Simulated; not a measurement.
**Single-point calculation of ZrS2**

The run: single-point calculation of ZrS2 (slab, 3 atoms in the cell). Method and program: DFT, PBEsol, dispersion d3bj, plane waves, PAW, no spin polarisation.

Figures and captions count atoms from 1; the log counts them from 0 in places.

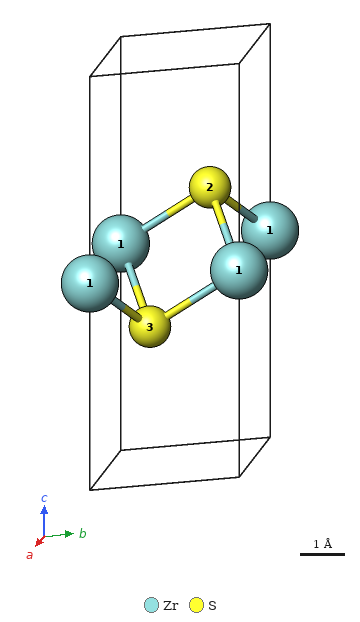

**Figure 1.** The structure (ball-and-stick view of the cell of the calculation, with the vacuum cut short, seen slightly off an axis; atoms are numbered from 1 in the order of the input). Near neighbours in the crystal (not all of them lie inside the picture): Zr has 6 S at 2.56 Å; S has 3 Zr at 2.56 Å.

### Summary

```csv
quantity,value
outcome,converged
electrons treated,24
free energy,−5903.6949 eV
Fermi energy,−5.874 eV
gap on the k-point mesh,1.06 eV
largest force (length of the vector),0.242 eV/Å
hardware,"1 thread of Arm Neoverse N1, 98 GiB of memory available, shared host"
wall time,43 s
peak memory,0.56 GiB
```

### Notes

Settings chosen away from the usual ones: crystal.symmetry set to {"detect": false}; hamiltonian.xc set to pbesol (from pbe); basis.ecutwfc removed.

### Input file
```yaml
crystal:
  lattice:
    - [3.6489753071, 0.0, 0.0]
    - [-1.8244876535, 3.1601053138, 0.0]
    - [0.0, 0.0, 32.0]
  atoms:
    - { symbol: Zr, position: [0.0, 0.0, 0.5] }
    - { symbol: S, position: [0.3333333333, 0.6666666667, 0.5455814609] }
    - { symbol: S, position: [0.6666666667, 0.3333333333, 0.4544185391] }
  periodic: [true, true, false]
  symmetry: { detect: false }
kpoints:
  mp_grid: { grid: [9, 9, 1] }
hamiltonian:
  xc: pbesol
  dispersion: d3bj
scf:
  occupations: { method: gaussian, width: 0.02 }
output:
  forces: true
  eigenvalues: true
  stress: true
```

Launch command:
```bash
dft run input.yaml --threads 1 --pin off --max-ram 3072MiB --backend cpu --events-out ev --progress --plain --runs-dir out
```

### Log
```
Engine: dft, aarch64-unknown-linux-gnu
Pseudopotentials: kind: paw
Pseudopotential: Zr, paw, valence charge 12, recommended cutoff 420 eV (normal), Zr.paw
Pseudopotential: S, paw, valence charge 6, recommended cutoff 420 eV (normal), S.paw
Functional definition: PBEsol
  exchange = pbesol_x
  correlation = pbesol_c
Crystal: 3 atoms, lattice volume = 368.997 Å³
Basis set: ecut = 420 eV, 7127 PW (Γ), exchange–correlation on 50×50×432 points (8 copies of the dense FFT grid, shifted against one another)
Bands: 16, of which v1, the nominal top of the filled ones, is band 12 counted from 1 (11 counted from 0)
Symmetry: 1 space group operations
k-points: 41 of 81 (time reversal used)
Non-local potential: Zr, projectors of the file, l = 0: 3, l = 1: 2, l = 2: 2, l = 3: 2
Non-local potential: S, projectors of the file, l = 0: 2, l = 1: 2, l = 2: 2
PAW form: soft (Blöchl's): semilocal exchange-correlation on the pseudo side does not see the compensation charge
PAW frozen core: Zr, regenerated for the run's functional, and the local potential with it (the file was generated under x = pbe(κ = 0.804, μ = 0.2195149727645171), c = pbe(β = 0.06672455060314922))
PAW frozen core: S, regenerated for the run's functional, and the local potential with it (the file was generated under x = pbe(κ = 0.804, μ = 0.2195149727645171), c = pbe(β = 0.06672455060314922))
PAW one-centre angular grid: Zr, 590 points (default); XC on 64 Gauss nodes
PAW one-centre angular grid: S, 110 points (default); XC on 64 Gauss nodes
Initial density: superposition of atomic densities (neutral atoms: chi_scale 0, normalization atom), corrected by the library's trained network
Initial wavefunctions: pseudopotential atomic-orbital guess
Functional: x = pbesol(κ = 0.804, μ = 0.12345679012345678), c = pbesol(β = 0.046)
SCF iter   1: F=—  HF=-5903.701926 eV  |F-HF|=—  |Δ(HF+E_count)|=         —  Δρ=2.34e-3  dr2=3.93e-2  ethr=1.77e-3  ⟨swp⟩=14.1  Hψ=6297  notcnv=0
preconditioner: auto → none  [insulator: Δε(μ)=0.971 eV  Ē_g=7.674 eV  σ=0.020 eV  W_gap=1.00  n_scr=16 (ndim 8)  ℏωp=7.7 eV  f_vac=0.787  D(μ)=0.00/eV (n_scr^D=0)  ε∞_Penn≈2.0]
SCF iter   2: F=—  HF=-5903.702843 eV  |F-HF|=—  |Δ(HF+E_count)|=   9.17e-4  Δρ=1.91e-3  dr2=4.46e-2  ethr=1.64e-4  ⟨swp⟩=4.5  Hψ=2024  notcnv=0
SCF iter   3: F=—  HF=-5903.694567 eV  |F-HF|=—  |Δ(HF+E_count)|=   8.28e-3  Δρ=5.28e-4  dr2=2.43e-3  ethr=1.64e-4  ⟨swp⟩=3.0  Hψ=1201  notcnv=0
SCF iter   4: F=—  HF=-5903.694513 eV  |F-HF|=—  |Δ(HF+E_count)|=   5.39e-5  Δρ=1.97e-4  dr2=1.01e-4  ethr=1.01e-5  ⟨swp⟩=3.3  Hψ=1379  notcnv=0
SCF iter   5: F=—  HF=-5903.694737 eV  |F-HF|=—  |Δ(HF+E_count)|=   2.24e-4  Δρ=5.27e-5  dr2=6.36e-6  ethr=4.21e-7  ⟨swp⟩=3.5  Hψ=1449  notcnv=0
SCF iter   6: F=—  HF=-5903.694899 eV  |F-HF|=—  |Δ(HF+E_count)|=   1.63e-4  Δρ=3.03e-5  dr2=3.68e-5  ethr=2.65e-8  ⟨swp⟩=3.5  Hψ=1414  notcnv=0
SCF iter   7: F=—  HF=-5903.694896 eV  |F-HF|=—  |Δ(HF+E_count)|=   3.76e-6  Δρ=7.54e-6  dr2=4.94e-7  ethr=2.65e-8  ⟨swp⟩=2.8  Hψ=1030  notcnv=0
SCF iter   8: F=-5903.694896 eV  HF=-5903.694896 eV  |F-HF|=1.12e-9  |Δ(HF+E_count)|=   7.16e-8  Δρ=1.56e-6  dr2=9.33e-9  ethr=4.17e-10  ⟨swp⟩=11.0  Hψ=4112  notcnv=0
SCF 1 converged in 8 iterations: F = -5903.694896 eV  dr2 = 9.33e-9
  greatest PAW one-centre occupation: 0.996 electrons in one spin orbital (limit 2), on the Zr atom at site 0 (counted from 0), in its partial waves of l = 0
```

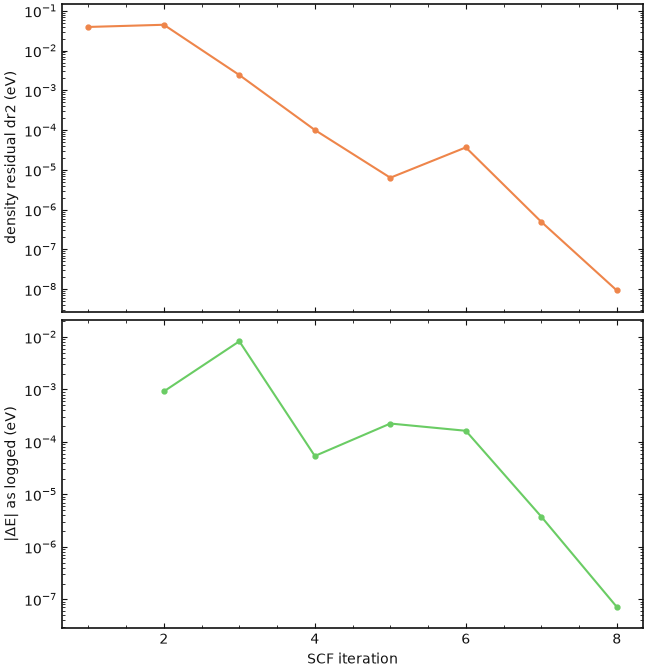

**Figure 2.** Convergence of the self-consistent field: density residual dr2 and size of the energy change against the SCF iteration. The residual comes down, with one marked jump up, by a factor of about 6, at step 6.

```
SCF converged after 8 iterations
Free energy (F): -5903.694896 eV
Harris-Foulkes:  -5903.694896 eV  (|F-HF|=1.12e-9)
Internal energy: -5903.694896 eV  (E = F + TS)
E sigma→0 (E₀):  -5903.694896 eV
Fermi energy:    -5.874207 eV
--- Per-component energies (eV) ---
  E_band       = -484.821167
  E_kinetic    = 545.694828
  E_local      = -31068.376556  (includes V_loc(G=0)·N_el)
  E_nonlocal   = 136.593899
  E_hartree    = 15178.566114
  E_xc         = -353.017680
  E_vxc        = -365.348982  (∫ρ·V_xc dr)
  E_paw        = -4067.676213  (= ΣΔE_a)
  E_vpaw       = -90.520860  (= ΣTr[D̂ρ^β])
  E_aug_tail   = 0.000026  (compensation charges beyond the density's cutoff)
  E_ewald      = 13724.817731
  E_disp       = -0.586664  (pairwise vdW)
  E_core_change = 0.289619  (= ΣΔE_core)
  E_smearing   = -0.000000  (= −TS)
  E_closure    = -0.000000  (closes the sum)
  Σ components = -5903.694896   (vs F -5903.694896, Δ=0.00e0)
--- Forces (eV/Å), atoms counted from 1 ---
  atom   1  Zr    -0.00000028    -0.00000010     0.00003499
  atom   2  S      0.00000073    -0.00000018    -0.24217443
  atom   3  S     -0.00000046     0.00000071     0.24213113
  max |Σ_I F_I| component: 8.31e-6 eV/Å
--- 2D stress c σ (N/m, compression-positive) ---
       -1.731003      -0.000002       0.000000
       -0.000002      -1.731004      -0.000000
        0.000000       0.000000       0.000000
  P = ½ c Tr σ = -1.7310 N/m
--- Band table (eV; the first three rows and the last of 41) ---
  k-point 0: bands = ["-55.1525", "-33.2544", "-33.0942", "-33.0942", "-18.8541", "-17.6822", "-10.2261", "-9.0362", "-9.0362", "-7.3007", "-6.4027", "-6.4027", "-4.7814", "-4.7814", "-3.8850", "-1.1861"]
  k-point 1: bands = ["-55.1501", "-33.2472", "-33.1279", "-33.1014", "-18.7257", "-17.6998", "-10.0665", "-9.2946", "-8.9611", "-7.1947", "-7.0198", "-6.7403", "-4.7123", "-4.3660", "-3.6970", "-1.7277"]
  k-point 2: bands = ["-55.1440", "-33.2300", "-33.2107", "-33.1196", "-18.3931", "-17.7366", "-9.7702", "-9.5219", "-8.8138", "-8.4674", "-7.1976", "-6.8502", "-4.9186", "-3.7189", "-3.3067", "-1.9403"]
  k-point 40: bands = ["-55.1335", "-33.3359", "-33.1968", "-33.1669", "-17.9400", "-17.6136", "-10.3002", "-9.5090", "-8.7736", "-8.6165", "-7.8572", "-7.4455", "-4.8718", "-3.3454", "-2.7851", "-1.4004"]
```

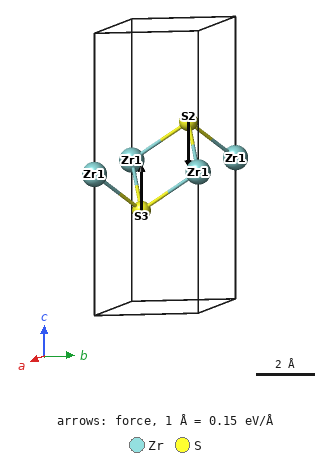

**Figure 3.** Forces on the atoms as black arrows (ball-and-stick view of the cell of the calculation, with the vacuum cut short, seen slightly off an axis; atoms are numbered from 1 in the order of the input). The largest act on S2, S3 (0.24 eV/Å). The geometry is not a stationary point of this energy.
